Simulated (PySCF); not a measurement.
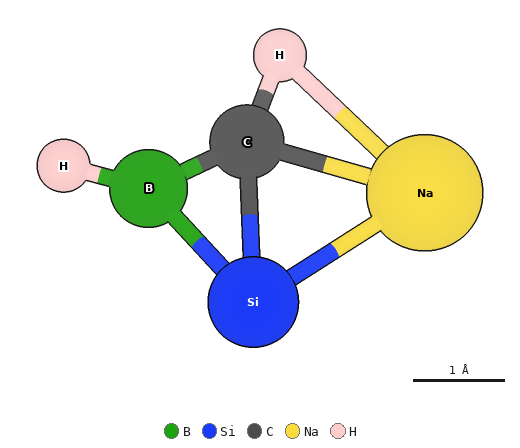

The input geometry (ball-and-stick view, seen at a tilt). Sticks mark near contacts.

# Run report: CH2BNaSi, geometry relaxation

System: CH2BNaSi.
Method: RKS PBE-D4/def2-SVP, density fitting (PySCF 2.14.0).

## Input
```python
import json, numpy as np
from pyscf import gto, scf, dft, mp, cc
EV, BOHR = 27.211386245988, 0.529177210903
mol = gto.M(atom="""
B -0.164342 -0.563929 0.791390
Si -0.928948 -1.024147 -0.795474
C 0.247794 0.333582 0.052371
Na -0.010505 0.797563 -1.938268
H 0.910654 1.250272 0.151908
H -0.054652 -0.793341 1.738074
""", basis="def2-svp", charge=0, spin=0, max_memory=4335, verbose=0)
def mean_field(mol, dm=None):
    mf = dft.RKS(mol, xc="pbe").density_fit()
    mf.conv_tol = 1e-9; mf.grids.level = 4
    mf.kernel(dm0=dm)
    if not mf.converged: mf = mf.newton().run(mf.mo_coeff, mf.mo_occ)
    assert mf.converged
    return mf
def d4(mol):
    from pyscf.dispersion.dftd4 import DFTD4Dispersion
    real = gto.M(atom=[(mol.atom_pure_symbol(i), mol.atom_coord(i)) for i in range(6)], unit='B', charge=mol.charge, spin=None, basis='def2-svp', verbose=0)
    r = DFTD4Dispersion(real, xc="pbe", atm=True).get_dispersion(grad=True); return r["energy"], r["gradient"]
def energy_and_gradient(mol, dm=None):
    mf = mean_field(mol, dm); e, g = d4(mol)
    return mf, (mf.e_tot + e) * EV, (mf.nuc_grad_method().kernel()[:6] + g) * EV / BOHR
out = {}
# rational-function steps on a BFGS-updated Hessian; the first Hessian (eV/A^2) comes from GFN2-xTB
H = np.load("h0.npy"); x = mol.atom_coords(unit="A").ravel(); dm = old = None; trust = 0.2; steps = []
for it in range(90):
    mol.set_geom_(x.reshape(-1, 3), unit="A"); mf, e, g = energy_and_gradient(mol, dm); g = g.ravel(); dm = mf.make_rdm1()
    print(f"relax step {it + 1}: E = {e:.6f} eV, largest force component {abs(g).max():.4f} eV/A", flush=True); steps.append([e, x.reshape(-1, 3).tolist(), (-g).reshape(-1, 3).tolist()])
    if abs(g).max() < 0.03: out['converged'] = True; break
    if old is not None:
        s, z = x - old[0], g - old[1]
        if s @ z > 1e-8: H = H + np.outer(z, z) / (s @ z) - np.outer(H @ s, H @ s) / (s @ H @ s)
        trust = max(0.03, trust / 2) if e > old[2] + 1e-4 else min(0.35, trust * 1.3)
    w, V = np.linalg.eigh(H); w = np.maximum(abs(w), 0.08); f = V.T @ g; M = np.diag(np.append(w, 0.0)); M[-1, :-1] = M[:-1, -1] = f
    dx = V @ (-f / (w - np.linalg.eigvalsh(M)[0])); big = np.linalg.norm(dx.reshape(-1, 3), axis=1).max(); dx *= min(1, trust / big)
    old = (x, g, e); x = x + dx
out.update(energy=e, forces=steps[-1][2], positions=steps[-1][1], steps=steps)
out['s2'] = mf.spin_square()[0]; out['nelec'] = mol.nelec
print(f"Total energy {out['energy']:.6f} eV, <S^2> {out['s2']:.4f}")
json.dump(out, open("out.json", "w"), default=float)
```

Machine: 2 threads of AMD EPYC, 31 GiB of memory available, shared host.

Run as:
```bash
OMP_NUM_THREADS=2 python run.py
```

## The program's output
```
relax step 1: E = -14019.419617 eV, largest force component 9.3357 eV/A
relax step 2: E = -14021.398192 eV, largest force component 6.2789 eV/A
relax step 3: E = -14022.506627 eV, largest force component 1.9305 eV/A
relax step 4: E = -14022.526494 eV, largest force component 3.1175 eV/A
relax step 5: E = -14022.829040 eV, largest force component 0.7806 eV/A
relax step 6: E = -14022.849605 eV, largest force component 0.9454 eV/A
relax step 7: E = -14022.712342 eV, largest force component 1.2957 eV/A
relax step 8: E = -14022.849182 eV, largest force component 1.0593 eV/A
relax step 9: E = -14022.877409 eV, largest force component 0.6748 eV/A
relax step 10: E = -14022.895741 eV, largest force component 0.3223 eV/A
relax step 11: E = -14022.894793 eV, largest force component 0.4119 eV/A
relax step 12: E = -14022.903245 eV, largest force component 0.0773 eV/A
relax step 13: E = -14022.903803 eV, largest force component 0.0748 eV/A
relax step 14: E = -14022.904639 eV, largest force component 0.0541 eV/A
relax step 15: E = -14022.905097 eV, largest force component 0.0657 eV/A
relax step 16: E = -14022.905267 eV, largest force component 0.0390 eV/A
relax step 17: E = -14022.905365 eV, largest force component 0.0242 eV/A
```

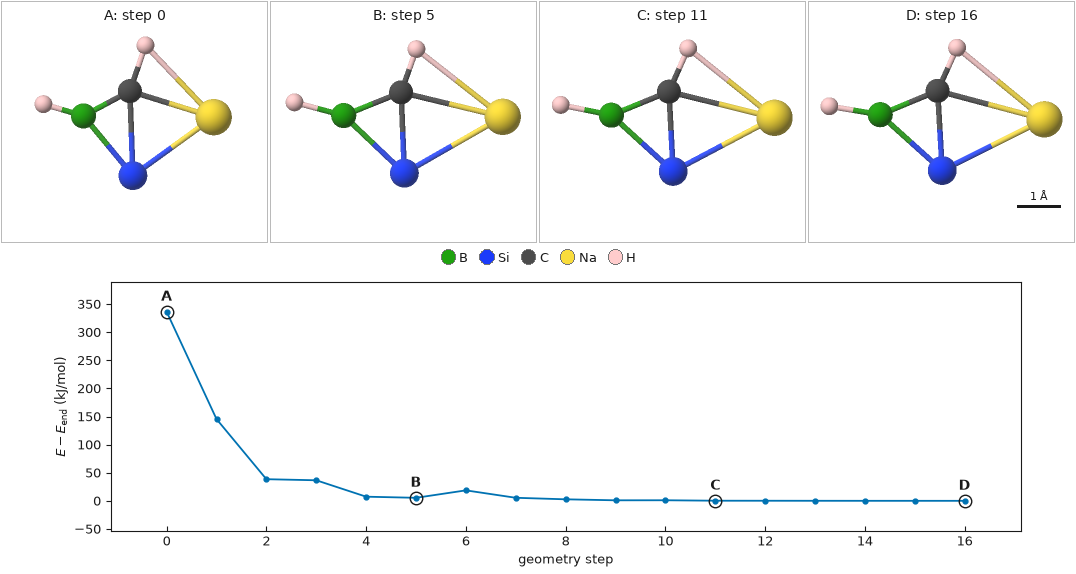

Frames of the relaxation (ball-and-stick view, seen at a tilt) above the curves, on which the letters mark them (the first geometry is step 0 here and step 1 in the log).

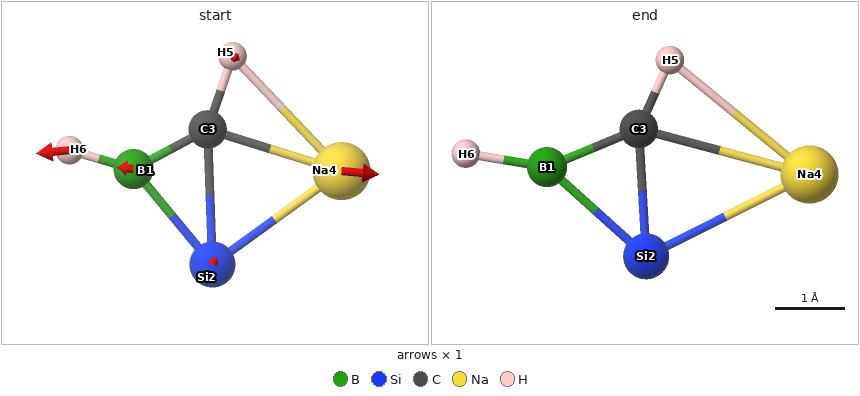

Before (left) and after (right) the relaxation, at one scale (ball-and-stick view, seen at a tilt). The red arrows give the displacements, at true length. Na4 moves most after the best rigid fit: 0.56 Å. Largest moves by element: Na 0.56 Å, H 0.50 Å, B 0.24 Å, Si 0.13 Å, C 0.02 Å. Among the contacts that change: C3–Na4 2.060 → 2.595 Å, Si2–Na4 2.338 → 2.680 Å, Na4–H5 2.329 → 2.653 Å, B1–H6 0.980 → 1.209 Å. Among the angles that change: B1–Si2–Na4 93.7° → 111.4°, Si2–Na4–H5 82.4° → 66.0°, Si2–B1–C3 78.6° → 64.6°. Over 16 geometry steps the energy falls by 336.3 kJ/mol. The largest force component goes from 9.3 to 0.024 eV/Å. (Atoms are counted from 1 in the order of the input.)

```
Total energy -14022.905365 eV, <S^2> 0.0000
```

## Trajectory as extended XYZ (Å, eV, eV/Å), 17 frames, from step=1 to step=17
```
6
Properties=species:S:1:pos:R:3:forces:R:3 step=1 energy=-14019.41962
B    -0.1643   -0.5639    0.7914   -4.2533  -7.4232   3.1364
Si   -0.9289   -1.0241   -0.7955   -0.9072  -1.0261  -0.7594
C     0.2478    0.3336    0.0524    4.3254   9.3357  -7.6146
Na   -0.0105    0.7976   -1.9383    0.6044   2.4130  -3.6367
H     0.9107    1.2503    0.1519   -0.4820  -0.5772  -0.2899
H    -0.0547   -0.7933    1.7381    0.7129  -2.7220   9.1649
6
Properties=species:S:1:pos:R:3:forces:R:3 step=2 energy=-14021.39819
B    -0.1706   -0.6081    0.8770   -2.4093  -3.9591   1.1736
Si   -0.8799   -0.9478   -0.8109   -1.1677  -1.4455  -0.6360
C     0.2034    0.2896    0.0009    3.1963   6.2789  -4.0886
Na   -0.0112    0.8745   -2.1229    0.4447   1.4173  -1.8284
H     0.8848    1.2036    0.1726   -0.6589  -0.7224  -0.5577
H    -0.0264   -0.8118    1.8834    0.5944  -1.5697   5.9366
6
Properties=species:S:1:pos:R:3:forces:R:3 step=3 energy=-14022.50663
B    -0.1707   -0.6367    0.9454    0.1823  -0.3229   1.4109
Si   -0.9271   -1.0349   -0.7603    0.3811   0.4723   0.1716
C     0.2698    0.3644    0.0437   -1.8533  -1.9305  -1.8049
Na   -0.0684    0.8596   -2.2886    0.1104   0.4419  -0.6753
H     0.8455    1.2330   -0.0336    1.3276   1.9227  -0.0130
H     0.0505   -0.7859    2.0930   -0.1480  -0.5834   0.9108
6
Properties=species:S:1:pos:R:3:forces:R:3 step=4 energy=-14022.52649
B    -0.0997   -0.5980    1.1036    0.0452   0.8657  -1.9732
Si   -0.9023   -1.0466   -0.6627   -1.2278  -1.6665  -0.2761
C     0.1421    0.2668   -0.1570    2.2018   1.9107   3.1175
Na   -0.0927    0.8684   -2.3920   -0.1087  -0.0177  -0.3382
H     0.8026    1.2329   -0.1875   -0.8224  -1.1116  -0.1718
H     0.1494   -0.7244    2.2947   -0.0885   0.0192  -0.3583
6
Properties=species:S:1:pos:R:3:forces:R:3 step=5 energy=-14022.82904
B    -0.1095   -0.5927    1.0549    0.3520   0.5617  -0.1258
Si   -0.9281   -1.0946   -0.6511    0.4310   0.5412   0.2299
C     0.2225    0.3378   -0.0406   -0.1245  -0.1456  -0.1290
Na   -0.1516    0.7920   -2.4150   -0.0389   0.0157  -0.1778
H     0.8400    1.2902   -0.1850   -0.4842  -0.7806   0.2138
H     0.1261   -0.7334    2.2360   -0.1353  -0.1924  -0.0108
6
Properties=species:S:1:pos:R:3:forces:R:3 step=6 energy=-14022.84960
B    -0.1418   -0.6255    0.9997   -0.1301  -0.2134  -0.1119
Si   -0.9130   -0.9798   -0.7747    0.2564   0.1802   0.3258
C     0.2455    0.3284   -0.0231   -0.7579  -0.8448  -0.1585
Na   -0.0267    0.9417   -2.3848    0.0192   0.1128  -0.2177
H     0.8381    1.2264    0.0253    0.6586   0.9454  -0.1491
H    -0.0030   -0.8922    2.1574   -0.0465  -0.1801   0.3114
6
Properties=species:S:1:pos:R:3:forces:R:3 step=7 energy=-14022.71234
B    -0.1839   -0.6070    1.0224   -0.3558   0.1518  -0.2641
Si   -0.7299   -1.0865   -0.8240   -0.0128   0.3640   0.4864
C     0.0900    0.4226    0.0223    1.2957  -0.4337  -0.3239
Na   -0.0993    1.0076   -2.3808   -0.0023   0.0632  -0.0920
H     0.9553    1.1593   -0.0198   -0.9286   0.0296   0.0407
H    -0.0342   -0.8971    2.1794    0.0035  -0.1752   0.1526
6
Properties=species:S:1:pos:R:3:forces:R:3 step=8 energy=-14022.84918
B    -0.1510   -0.6499    1.0396    0.0163   0.2606  -0.2034
Si   -0.7925   -1.0326   -0.7862   -0.1645  -0.1803   0.0565
C     0.1709    0.3402    0.0028    1.0593   0.9488   0.1950
Na   -0.0540    0.9791   -2.4247   -0.0307  -0.0465  -0.0067
H     0.8378    1.2859   -0.0480   -0.8108  -0.9048   0.1028
H    -0.0137   -0.9238    2.2157   -0.0698  -0.0778  -0.1443
6
Properties=species:S:1:pos:R:3:forces:R:3 step=9 energy=-14022.87741
B    -0.1379   -0.6284    1.0047   -0.0918  -0.2174   0.0142
Si   -0.7899   -1.0423   -0.8025    0.2029   0.2434   0.2332
C     0.2219    0.3547   -0.0032   -0.4699  -0.6571  -0.1218
Na   -0.0215    0.9484   -2.4186    0.0063   0.0460  -0.1043
H     0.7720    1.2906    0.0503    0.3866   0.6748  -0.1398
H    -0.0469   -0.9240    2.1685   -0.0344  -0.0899   0.1184
6
Properties=species:S:1:pos:R:3:forces:R:3 step=10 energy=-14022.89574
B    -0.1172   -0.6521    1.0155    0.0088  -0.0007  -0.0645
Si   -0.7233   -1.0760   -0.8081    0.1401   0.1823   0.1680
C     0.1994    0.3574    0.0087    0.0448   0.2177   0.0220
Na   -0.0405    0.9605   -2.4337   -0.0111  -0.0179  -0.0259
H     0.7049    1.3595    0.0312   -0.1453  -0.3223  -0.0785
H    -0.0274   -0.9509    2.1848   -0.0374  -0.0593  -0.0210
6
Properties=species:S:1:pos:R:3:forces:R:3 step=11 energy=-14022.89479
B    -0.1169   -0.6347    1.0454    0.0848   0.1397   0.0196
Si   -0.9151   -0.9402   -0.7106   -0.2511  -0.2223  -0.2224
C     0.2346    0.3267   -0.0007    0.4119   0.4024   0.1294
Na   -0.1293    0.9702   -2.4448   -0.0379  -0.0595   0.0111
H     0.8880    1.2325   -0.0934   -0.1791  -0.2266   0.0943
H     0.0321   -0.9580    2.2025   -0.0288  -0.0337  -0.0316
6
Properties=species:S:1:pos:R:3:forces:R:3 step=12 energy=-14022.90324
B    -0.1184   -0.6413    1.0290    0.0117  -0.0263   0.0515
Si   -0.9788   -0.8922   -0.7177    0.0435   0.0254   0.0394
C     0.2631    0.3200    0.0004    0.0074   0.0773  -0.0110
Na   -0.1326    1.0022   -2.4287   -0.0190  -0.0214  -0.0117
H     0.9312    1.2060   -0.0608   -0.0076  -0.0398  -0.0038
H     0.0277   -0.9986    2.1782   -0.0362  -0.0153  -0.0641
6
Properties=species:S:1:pos:R:3:forces:R:3 step=13 energy=-14022.90380
B    -0.1059   -0.6338    1.0344    0.0205   0.0021   0.0472
Si   -0.9461   -0.9222   -0.7092   -0.0230   0.0023  -0.0748
C     0.2540    0.3309   -0.0004   -0.0202  -0.0333   0.0615
Na   -0.1519    0.9796   -2.4422   -0.0221  -0.0337   0.0025
H     0.9027    1.2258   -0.0621    0.0567   0.0748  -0.0208
H     0.0361   -0.9866    2.1832   -0.0121  -0.0123  -0.0153
6
Properties=species:S:1:pos:R:3:forces:R:3 step=14 energy=-14022.90464
B    -0.1034   -0.6338    1.0369    0.0061  -0.0101   0.0541
Si   -0.9611   -0.9089   -0.7021    0.0069   0.0328  -0.0413
C     0.2584    0.3316    0.0046    0.0071  -0.0060   0.0043
Na   -0.1677    0.9828   -2.4438   -0.0180  -0.0291   0.0071
H     0.9207    1.2185   -0.0678    0.0055   0.0174  -0.0047
H     0.0392   -0.9989    2.1819   -0.0074  -0.0052  -0.0191
6
Properties=species:S:1:pos:R:3:forces:R:3 step=15 energy=-14022.90510
B    -0.0999   -0.6382    1.0383   -0.0197  -0.0467   0.0657
Si   -0.9670   -0.8938   -0.7019    0.0206   0.0301   0.0035
C     0.2632    0.3323    0.0137    0.0169   0.0258  -0.0554
Na   -0.1804    0.9921   -2.4434   -0.0095  -0.0156   0.0036
H     0.9298    1.2161   -0.0637   -0.0049   0.0025   0.0088
H     0.0388   -1.0210    2.1783   -0.0032   0.0038  -0.0258
6
Properties=species:S:1:pos:R:3:forces:R:3 step=16 energy=-14022.90527
B    -0.0965   -0.6366    1.0425   -0.0179  -0.0361   0.0385
Si   -0.9666   -0.8922   -0.6958    0.0155   0.0244  -0.0037
C     0.2657    0.3331    0.0162    0.0135   0.0260  -0.0390
Na   -0.1886    0.9844   -2.4490   -0.0066  -0.0137   0.0078
H     0.9305    1.2182   -0.0631   -0.0071  -0.0058   0.0062
H     0.0405   -1.0225    2.1809    0.0028   0.0050  -0.0094
6
Properties=species:S:1:pos:R:3:forces:R:3 step=17 energy=-14022.90537
B    -0.0940   -0.6381    1.0453   -0.0142  -0.0230   0.0117
Si   -0.9608   -0.8923   -0.6944   -0.0002   0.0026  -0.0058
C     0.2667    0.3338    0.0198    0.0097   0.0242  -0.0182
Na   -0.1923    0.9808   -2.4507   -0.0025  -0.0076   0.0060
H     0.9269    1.2220   -0.0572    0.0031   0.0021   0.0026
H     0.0423   -1.0252    2.1827    0.0043   0.0015   0.0041
```

## Summary

| quantity | value |
| --- | --- |
| outcome | converged |
| total energy | −14022.9054 eV |
| largest force (length of the vector) at the end | 0.032 eV/Å |
| wall time | 45 s (CPU time 88 s) |
| peak memory | 0.72 GiB |
